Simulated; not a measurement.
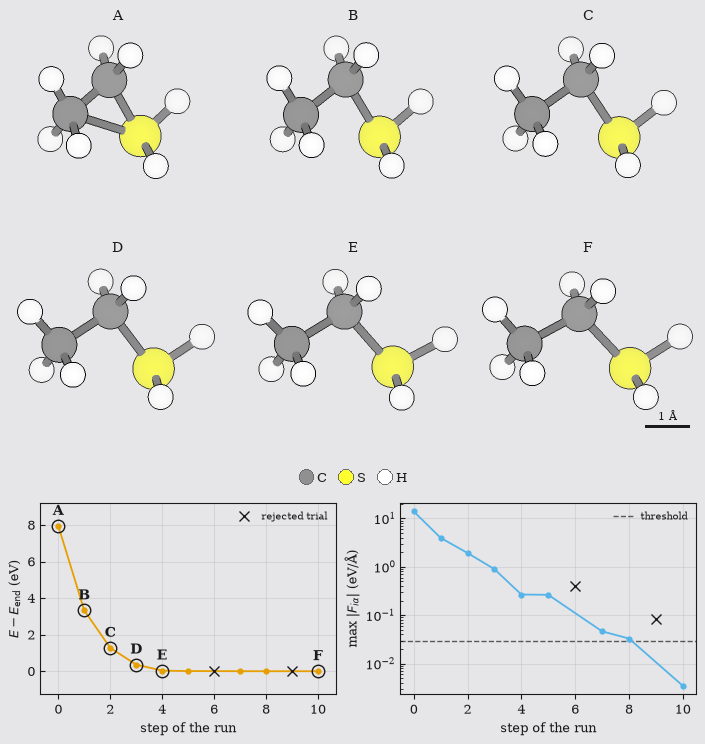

Frames of a relaxation of C₂H₇S (charge +1), marked on the history of the run. A ball-and-stick model, seen from a free direction.

The calculation used an electronic-structure code, RKS PBE-D4/def2-SVP. (force threshold 0.03 eV/Å; at most 250 steps)

What happens along the run?

An H atom moves most after the best rigid fit: 0.78 Å. Largest moves by element: H 0.78 Å, S 0.47 Å, C 0.38 Å. Among the contacts that change: H–S 2.094 → 2.989 Å, C–S 1.976 → 2.787 Å, C–C 1.254 → 1.518 Å, C–S 1.612 → 1.874 Å. Among the angles between lasting bonds that change: C–S–H 76.4° → 100.6°, C–C–S 86.2° → 110.1°, C–C–H 84.2° → 107.2°. After 8 accepted moves (10 points after the start) the energy has fallen by 7.946 eV. Largest force component: 14 eV/Å at the start, 0.0035 eV/Å at the end. The line search rejected the trial steps at points 6, 9 of the run, counted from 0. From step 0 to 1: an H atom moves most (0.20 Å), energy −4.621 eV. From step 1 to 2: an H atom moves most (0.20 Å), energy −2.050 eV. From step 2 to 3: an H atom moves most (0.19 Å), energy −0.912 eV. From step 3 to 4: an H atom moves most (0.19 Å), energy −0.328 eV. From step 4 to 10: an H atom moves most (0.21 Å), energy −0.035 eV.

| step | E − E(0), eV | largest force component, eV/Å | note |
| --- | --- | --- | --- |
| 0 | 0.0000 | 13.8752 |  |
| 1 | -4.6214 | 3.9522 |  |
| 2 | -6.6716 | 1.9256 |  |
| 3 | -7.5834 | 0.8922 |  |
| 4 | -7.9110 | 0.2673 |  |
| 5 | -7.9367 | 0.2640 |  |
| 6 | -7.9243 | 0.4091 | rejected |
| 7 | -7.9441 | 0.0465 |  |
| 8 | -7.9453 | 0.0330 |  |
| 9 | -7.9452 | 0.0833 | rejected |
| 10 | -7.9456 | 0.0035 |  |

Cost: the run behind this (10 atoms in its input) took 28 s of wall time on 2 threads of Intel Xeon Platinum 8259CL. The command was `dft run in.yaml --threads 2 --pin off --events-out ev --progress --plain --max-ram 4352MiB`. The host was shared with other jobs. The program was a development build.
